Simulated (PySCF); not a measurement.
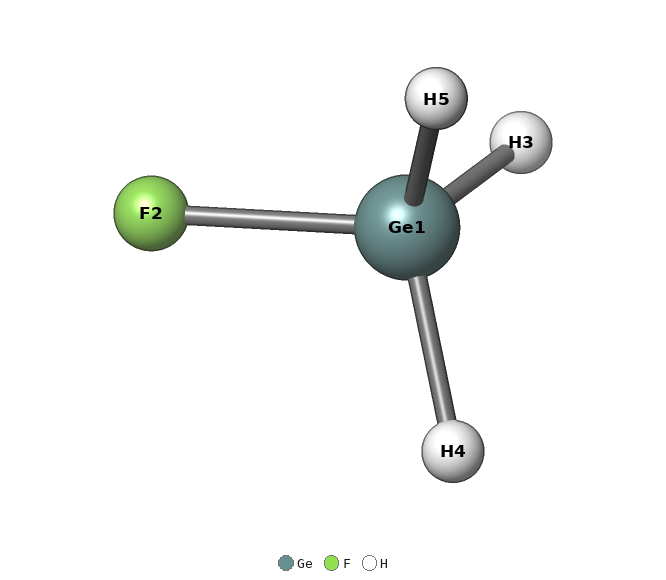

Atoms carry their numbers in the input. Computed geometry: PBE0-D4/def2-TZVP optimisation. No frequency run is at hand to confirm it as a minimum.

**Describe the coordination of atom 1.**

Ge1 has 4 neighbours (F2 at 1.74, H3 at 1.53, H4 at 1.53, H5 at 1.53 Å); the arrangement is tetrahedral.

The PBE0-D4/def2-TZVP relaxation behind this (5 atoms in its input) took 14 s of wall time on 4 threads of Arm Neoverse V1. The host was shared, so the time is rough.
